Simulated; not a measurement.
**Single-point calculation of CHCl$_{2}$FGaN**

CHCl$_{2}$FGaN, set up with RKS M06-2X/STO-3G.

The geometry comes from this level: PBE0-D4/def2-TZVP.

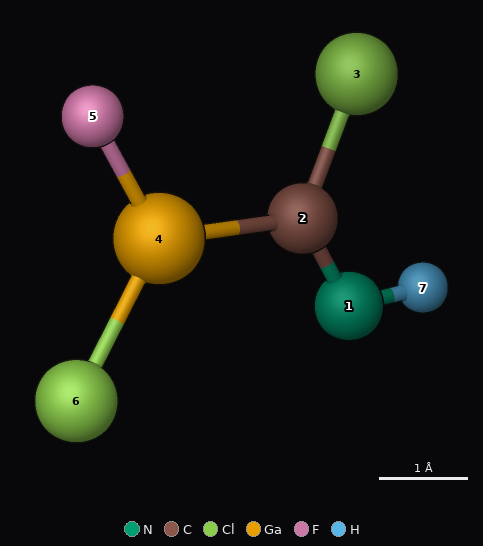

**Figure 1.** The structure as given in the input (ball-and-stick view, seen at a tilt; atoms are numbered from 1 in the order of the input). Sticks mark near contacts.

Input file:
```yaml
crystal:
  periodic: [false, false, false]
  atoms:
    - {symbol: N, position_ang: [0.666816, -1.312717, 0.735779]}
    - {symbol: C, position_ang: [0.366903, -0.570223, -0.221582]}
    - {symbol: Cl, position_ang: [0.794275, -0.890438, -1.902447]}
    - {symbol: Ga, position_ang: [-0.652748, 1.081134, 0.114752]}
    - {symbol: F, position_ang: [-1.100149, 2.102072, -1.221716]}
    - {symbol: Cl, position_ang: [-1.269328, 1.737250, 2.023804]}
    - {symbol: H, position_ang: [1.194241, -2.147088, 0.471420]}
basis:
  gaussian: {orbitals: STO-3G, final_grid: {core_spheres: 5, valence_spheres: 4, degree: 11}}
hamiltonian: {xc: {name: M06-2X}}
accuracy: high
scf: {lower_state_search: light}
output: {forces: true}
```

Launch command:
```bash
dft run in.yaml --threads 4 --pin off --events-out ev --progress --plain --max-ram 10444MiB
```

What the program printed:
```
Error: YAML parse error: error: line 13 column 19: hamiltonian.xc: no functional is named "M06-2X"; the names, which are not case-sensitive, are SVWN5, SPW92, PBE, PBE0, PBEsol, revPBE, revPBE0, RPBE, rPW86-PBE, HSE06, wPBEh, LC-wPBE, HISS, HF, BLYP, B3LYP, B3LYP5, BHLYP, CAM-B3LYP, r2SCAN, r2SCANh, r2SCAN0, r2SCAN50, B97, wB97, wB97X, wB97X-V, B97M-V, wB97M-V, B2PLYP, B2GP-PLYP, PBE0-DH, PBE-QIDH
  --> <input>:13:19
   |
11 | basis:
12 |   gaussian: {orbitals: STO-3G, final_grid: {core_spheres: 5, valence_spheres: 4, de…
13 | hamiltonian: {xc: {name: M06-2X}}
   |                   ^ hamiltonian.xc: no functional is named "M06-2X"; the names, which are not case-sensitive, are SVWN5, SPW92, PBE, PBE0, PBEsol, revPBE, revPBE0, RPBE, rPW86-PBE, HSE06, wPBEh, LC-wPBE, HISS, HF, BLYP, B3LYP, B3LYP5, BHLYP, CAM-B3LYP, r2SCAN, r2SCANh, r2SCAN0, r2SCAN50, B97, wB97, wB97X, wB97X-V, B97M-V, wB97M-V, B2PLYP, B2GP-PLYP, PBE0-DH, PBE-QIDH
14 | accuracy: high
15 | scf: {lower_state_search: light}
   |
```

What the run reported:

```csv
quantity,value
outcome,refused by the program
hardware,"4 threads of Intel Xeon, 15 GiB of memory available, shared host"
```

Diagnosis:

This input holds a deliberate fault: method. The program refused the input: “YAML parse error: error: line 13 column 19: hamiltonian.xc: no functional is named "M06-2X" …”

Time and hardware: the run behind this (7 atoms in its input) lasted 0.05 s of wall time on 4 threads of Intel Xeon 6975P-C. The machine was shared, so the time is rough. The program was a development build.
